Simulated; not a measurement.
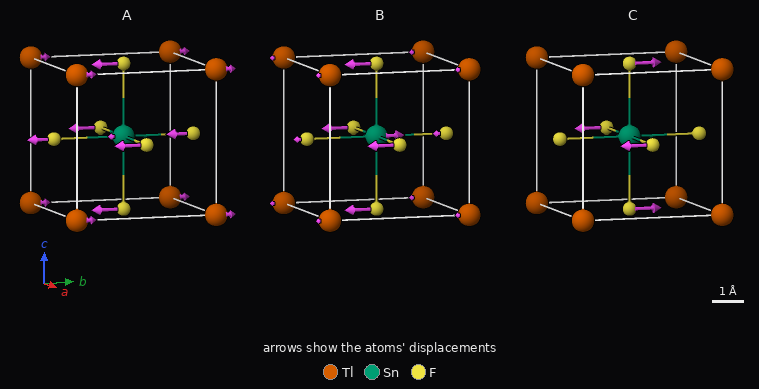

Modes of crystalline TlSnF$_{3}$ (a generated structure) at a fixed volume, space group Pm-3m (No. 221), at the zone centre (one member of each degenerate set). The pink arrows give the relative displacements of the atoms. The picture is a ball-and-stick view of the cell of the calculation, seen slightly off an axis.

These are results of DFT PBEsol, scalar-relativistic, plane waves, PAW, not measurements.

Frequencies are those without the non-analytic (LO–TO) term.

Give the symmetry species and the selection rules of each.

A is T₁u, infrared-active by symmetry (57i cm⁻¹). B is T₁u, infrared-active by symmetry (96 cm⁻¹). C is T₂u, silent by symmetry (neither infrared- nor Raman-active) (5 cm⁻¹). The crystal has a centre of inversion, so no mode is both.

Run time: the PBEsol phonon run behind this took 20 min of wall time on one thread of Arm Neoverse N1. The host was shared, so the time is rough. The program was a development build.
